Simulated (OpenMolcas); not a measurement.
# C2H6N (SMILES C[N]C): ROCCSD(T)/4-31G (electric field -0.02 a.u., field axis x)

What is the vertical ionisation energy of C2H6N at ROCCSD(T)/4-31G (electric field -0.02 a.u., field axis x)? 

The results are computed with OpenMolcas 26.06.

3 further runs of the same task are left out: 3 set aside as unsound or not needed.

## (1) The molecule

The species is C2H6N (9 atoms), meant as a doublet with charge 0. SMILES: `C[N]C`. The shape is that of a PBE0-D4/def2-TZVP optimisation.

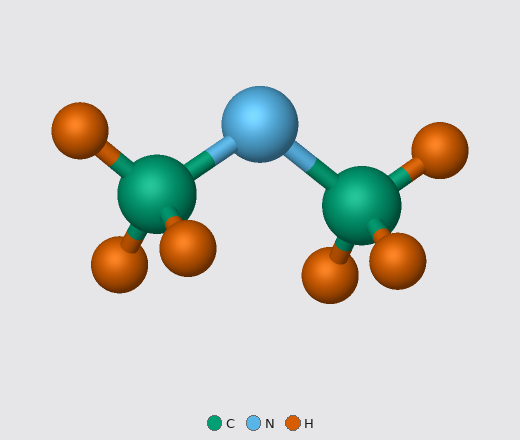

The structure, seen from a chosen angle (carbon teal, nitrogen blue, hydrogen orange).

## (2) The energy at ROCCSD(T)/4-31G (electric field -0.02 a.u., field axis x)

mol.input

```
&gateway
 xbas
 C.4-31G
 N.4-31G
 H.4-31G
 End of Basis
 zmat
 C1
 N2 1 1.427281
 C3 2 1.427252 1 111.76055
 H4 1 1.101641 2 111.22743 3 -58.86048
 H5 1 1.090905 4 108.71682 2 122.237
 H6 1 1.101651 5 108.71624 4 -115.03217
 H7 3 1.101743 2 111.13739 1 59.69295
 H8 3 1.090883 7 108.67114 2 -122.14217
 H9 3 1.101599 8 108.75749 7 115.02851
 End of ZMAT

&seward

&ffpt
 dipole
 X 0.02

&scf
 uhf
 spin=2
 prorbitals=1 2

&rasscf
 fileorb=$Project.UnaOrb
 spin=2
 nactel=1 0 0
 inactive=12
 ras2=1
 outorbitals=Canonical
 orblisting=Nothing

&motra
 jobiph
 frozen=3

&ccsdt
 cct
 triples=3
 iterations=50
 extrapolation=5 4
```

Started as:

```bash
$ export MOLCAS_MEM=1860
$ pymolcas mol.input > mol.log
```

Log:

```text
--- Start Module: gateway ---

                                              &GATEWAY

                       available to each process: 1.9 GB of memory, 1 thread

++    Symmetry information:
      ---------------------

                    Character Table for C1

                             E
                    a        1  x, y, xy, Rz, z, xz, Ry, yz, Rx, I
--

++    Basis set information:
      ----------------------

      Basis set label: C.4-31G.....

      Electronic valence basis set:
      ------------------
      Associated Effective Charge   6.000000 au
      Associated Actual Charge      6.000000 au
      Nuclear Model: Point charge

      Shell  nPrim  nBasis  Cartesian Spherical Contaminant
         s       8       3        X
         p       4       2        X

      Basis set label: N.4-31G.....

      Electronic valence basis set:
      ------------------
      Associated Effective Charge   7.000000 au
      Associated Actual Charge      7.000000 au
      Nuclear Model: Point charge

      Shell  nPrim  nBasis  Cartesian Spherical Contaminant
         s       8       3        X
         p       4       2        X

      Basis set label: C.4-31G.....

      Electronic valence basis set:
      ------------------
      Associated Effective Charge   6.000000 au
      Associated Actual Charge      6.000000 au
      Nuclear Model: Point charge

      Shell  nPrim  nBasis  Cartesian Spherical Contaminant
         s       8       3        X
         p       4       2        X

      Basis set label: H.4-31G.....

      Electronic valence basis set:
      ------------------
      Associated Effective Charge   1.000000 au
      Associated Actual Charge      1.000000 au
      Nuclear Model: Point charge

      Shell  nPrim  nBasis  Cartesian Spherical Contaminant
         s       4       2        X
--

++    Molecular structure info:
      -------------------------

                    ************************************************
                    **** Cartesian Coordinates / bohr, angstrom ****
                    ************************************************

     Center  Label                x              y              z                     x              y              z
        1      C1               0.000000       0.000000       0.000000              0.000000       0.000000       0.000000
        2      N2               0.000000       0.000000       2.697170              0.000000       0.000000       1.427281
        3      C3               2.504922       0.000000       3.697068              1.325548       0.000000       1.956404
[... 5 lines of this table left out ...]
        9      H9               3.585038      -1.649743       3.029790              1.897121      -0.873006       1.603296

                    ***************************************
                    *    InterNuclear Distances / bohr    *
                    ***************************************

               1 C1            2 N2            3 C3            4 H4            5 H5            6 H6
    1 C1       0.000000
    2 N2       2.697170        0.000000
    3 C3       4.465753        2.697115        0.000000
    4 H4       2.081800        3.959122        4.982251        0.000000
[... 4 lines of this table left out ...]
    9 H9       4.975317        3.960402        2.081720        5.651563        6.875059        4.582951

               7 H7            8 H8            9 H9
    7 H7       0.000000
    8 H8       3.366359        0.000000
    9 H9       3.326507        3.367957        0.000000

                    *******************************************
                    *    InterNuclear Distances / angstrom    *
                    *******************************************

               1 C1            2 N2            3 C3            4 H4            5 H5            6 H6
    1 C1       0.000000
    2 N2       1.427281        0.000000
    3 C3       2.363174        1.427252        0.000000
    4 H4       1.101641        2.095077        2.636494        0.000000
[... 4 lines of this table left out ...]
    9 H9       2.632824        2.095755        1.101599        2.990678        3.638125        2.425193

               7 H7            8 H8            9 H9
    7 H7       0.000000
    8 H8       1.781401        0.000000
    9 H9       1.760312        1.782246        0.000000

                    **************************************
                    *    Valence Bond Angles / degree    *
                    **************************************
                          Atom centers                 Phi
                      2 N2       1 C1       4 H4       111.23
                      2 N2       1 C1       5 H5       110.78
                      2 N2       1 C1       6 H6       111.19
                      4 H4       1 C1       5 H5       108.72
                      4 H4       1 C1       6 H6       106.06
                      5 H5       1 C1       6 H6       108.72
                      1 C1       2 N2       3 C3       111.76
                      2 N2       3 C3       7 H7       111.14
                      2 N2       3 C3       8 H8       110.77
                      2 N2       3 C3       9 H9       111.29
                      7 H7       3 C3       8 H8       108.67
                      7 H7       3 C3       9 H9       106.06
                      8 H8       3 C3       9 H9       108.76

[... 63 lines left out ...]
      Nuclear repulsion energy =   77.20513560
[... 29 lines left out ...]
      Nuclear repulsion energy =   77.24751034
[... 42 lines left out ...]
++ Convergence information
                               UHF SCF        iterations: Energy and convergence statistics
[... 17 lines left out ...]
       Convergence after  13 Iterations
[... 3 lines left out ...]
 *                                             SCF/KS-DFT Program, Final results                                             *
 *                                                       Final Results                                                       *
[... 161 lines left out ...]
      Title: Natural orbitals
[... 74 lines left out ...]
      Dipole Moment (debye):
[... 35 lines left out ...]
      Nuclear repulsion energy =   77.24751034
[... 59 lines left out ...]
      Title:UHF natural orbitals
[... 7 lines left out ...]
                                         RASSCF iterations: Energy and convergence statistics
[... 11 lines left out ...]
      Convergence after  7 iterations
[... 7 lines left out ...]
      Note: transformation to natural orbitals
[... 2 lines left out ...]
      printout of CI-coefficients larger than  0.05 for root  1
      energy=    -133.411195
      conf/sym  1     Coeff  Weight
[... 2 lines left out ...]
      Natural orbitals and occupation numbers for root  1
[... 3 lines left out ...]
      *                                                    Final results                                                     *
[... 2 lines left out ...]
++    Final optimization conditions:
[... 3 lines left out ...]
      RASSCF energy for state  1                   -133.41119540
[... 9 lines left out ...]
      Final state energy(ies):
[... 2 lines left out ...]
::    RASSCF root number  1 Total energy:   -133.41119540
      Von Neumann Entropy (Root   1) =  0.50000
[... 28 lines left out ...]
      Dipole Moment (debye):
[... 27 lines left out ...]
      Natural orbitals for root   1 are written to the RASORB.1 file
      Spin density orbitals for root   1 are written to the SPDORB.1 file
[... 10 lines left out ...]
      *** WARNING: Default frozen orbitals is overwritten by user input.
[... 17 lines left out ...]
      Nuclear repulsion energy =   77.24751034
[... 35 lines left out ...]
      Wave function specifications from previous RASSCF:
      --------------------------------------------------

      Number of closed shell electrons          24
      Number of electrons in active shells       1
      Max number of holes in RAS1 space          0
      Max number of electrons in RAS3 space      0
      Number of inactive orbitals               12
      Number of active orbitals                  1
      Number of secondary orbitals              26
      Spin quantum number                      0.5
      State symmetry                             1
      Number of configuration state fnc.         1
      Number of root(s) available                1
      CI root used                               1
      This is a high spin open shell RHF reference function

      Orbital specifications from previous RASSCF:
      --------------------------------------------

      Symmetry species                           1
      Frozen orbitals                            0
      Inactive orbitals                         12
      Active orbitals                            1
      Secondary orbitals                        26
      Deleted orbitals                           0
      Number of basis functions                 39

      SCF energy:   -133.41119540
      -----------

      Required WRK size-sum :               329022

      Wave function specifications:
      -----------------------------

      Spin mutiplicity                           2
      State symmetry                             1

      Orbital specifications:
      -----------------------

      Symmetry species                           1
      Total no. of orbitals                     36
      No. of occupied orbitals with alpha spin  10
      No. of occupied orbitals with beta spin    9
      No. of virtual orbitals with alpha spin   26
      No. of virtual orbitals with beta spin    27

      Methods and options:
      --------------------

      Max no. of iterations                  50
      Type of denominators                  diagonal Fock matrix elements
      energy convergence criterium                0.00000010000000

 DIIS EXTRAPOLATION USED     : YES
 FIRST ITERATION OF EXT.     :  5
 EXTRAPOLATION CYCLE         :  4

 SPIN ADAPTATION             : NONE
 RST. INF. WILL BE SAVED IN  : RSTART
 PREFERENCE MATRIX MULT.     : NORMAL
 DENOMINATOR SHIFT FOR OCC.  :      0.00000
 DENOMINATOR SHIFT FOR VIRT. :      0.00000
 LEVEL OF OUTPUT PRINTING    : MINIMAL
 INPUT/OUTPUT HANDLING       : Standard SQ
 MATRIX OPERATIONS           : ESSL

  nProcs, myRank                    1                    0
  Basic Work space requirements    :               507078
  Max Size            232498275
  Final Work space requirements    :               579654
  Allocation of work space   : Done

      Iteration       Total enegy      Corr. energy      Difference
          1         -133.68169806      -0.27050266      -0.27050266
          2         -133.70696593      -0.29577054      -0.02526788
          3         -133.71679693      -0.30560153      -0.00983099
[... 10 lines of this table left out ...]
         14         -133.72229555      -0.31110015      -0.00000008
      Convergence after                    15  Iterations

      Total energy (diff) :    -133.72229555      -0.00000008
      Correlation energy  :        -0.3111001537811
      Reference energy    :      -133.4111953969311
      E1aa   contribution :      -0.00102492
      E1bb   contribution :      -0.00132202
      E2aaaa contribution :      -0.02826762
      E2bbbb contribution :      -0.02311221
      E2abab contribution :      -0.25737338

 Five largest amplitudes of :T1aa
  SYMA   SYMB   SYMI   SYMJ     A      B      I      J     VALUE
    1      0      1      0      2      0     10      0     0.0293540082
    1      0      1      0      2      0      5      0    -0.0162755589
    1      0      1      0      1      0      9      0     0.0142151866
    1      0      1      0      6      0      1      0    -0.0119295416
    1      0      1      0      5      0     10      0    -0.0111981037
 Euclidian norm is :     0.0538657078

 Five largest amplitudes of :T1bb
  SYMA   SYMB   SYMI   SYMJ     A      B      I      J     VALUE
    1      0      1      0      1      0      5      0     0.0490431692
    1      0      1      0      2      0      9      0     0.0202726562
    1      0      1      0      1      0      7      0    -0.0188832462
    1      0      1      0      7      0      1      0     0.0172572444
    1      0      1      0      7      0      3      0     0.0145278639
 Euclidian norm is :     0.0745709639

 Five largest amplitudes of :T2aaaa
  SYMA   SYMB   SYMI   SYMJ     A      B      I      J     VALUE
    1      1      1      1     20     15     10      9    -0.0132821629
    1      1      1      1     15      8      9      6    -0.0103548620
    1      1      1      1     15     12     10      9     0.0083616872
    1      1      1      1      5      2     10      7    -0.0083597836
    1      1      1      1     16     15     10      9     0.0083505255
 Euclidian norm is :     0.0981131928

 Five largest amplitudes of :T2bbbb
  SYMA   SYMB   SYMI   SYMJ     A      B      I      J     VALUE
    1      1      1      1      9      1      6      5     0.0140578485
    1      1      1      1     16      9      9      6    -0.0099545651
    1      1      1      1      7      1      5      3    -0.0098298034
    1      1      1      1      7      1      9      5     0.0097379766
    1      1      1      1      9      1      8      5     0.0095139054
 Euclidian norm is :     0.0930218050

 Five largest amplitudes of :T2abab
  SYMA   SYMB   SYMI   SYMJ     A      B      I      J     VALUE
    1      1      1      1      5      6      7      7    -0.0353839688
    1      1      1      1      2      3      5      5    -0.0315982468
    1      1      1      1     15     16      9      9    -0.0315581372
    1      1      1      1      7      8      8      8    -0.0302374382
    1      1      1      1      6      1     10      1     0.0273028424
 Euclidian norm is :     0.3454052252

      Happy Landing!

  **********************************
   Triples Contribution Calculation
  **********************************

 NORB  36
 NOA   10
 NOB    9
 NVA   26
 NVB   27

 NUMBER OF IRREPS             :  1
 MULTIPLICITY                 :  2
 OVERALL SYMMETRY STATE       :  1
 METHOD                       : CCSD+T(CCSD)+<T3(1)WT1>+<T3(1)UT2> = CCSD(T)
 TYPE OF DENOMINATOR          : DIAGONAL
 SPIN ADAPTATION             : NONE
 CCSD RESULTS LOAD FROM FILE : RSTART
 PREFERENCE MATRIX MULT.     : NORMAL
 DENOMINATOR SHIFT FOR OCC.  :  0.00000E+00
 DENOMINATOR SHIFT FOR VIRT. :  0.00000E+00
 LEVEL OF OUTPUT PRINTING    : MINIMAL
 INPUT/OUTPUT HANDLING       : Standard SQ
 MATRIX HANDLING             : ESSL
 IJ CYCLE SEGMENTED          : NO

  Work space requirements :               343152
  Allocation of work space : Done
       CCSD     =      -133.7222955507122
       T3 corr. =        -0.0066905276305
       CCSD + T3=      -133.7289860783427
  T3 energy decomposition into spin parts
  Eaaa =  -1.4012356730162766E-004
  Eaab =  -3.3340708747794760E-003
  Eabb =  -3.0824540633252024E-003
  Ebbb =  -1.3387912507425225E-004

      Happy Landing!

--- Stop Module: ccsdt /rc=_RC_ALL_IS_WELL_ ---
--- Module ccsdt spent 2 seconds ---

.##################.
.# Happy landing! #.
.##################.

    Timing: Wall=6.67 User=5.50 System=1.09
```

It took 7.2 s on 1 thread of Arm Neoverse N1, shared host; peak memory 0.37 GiB.

[end of part 1 of 2]
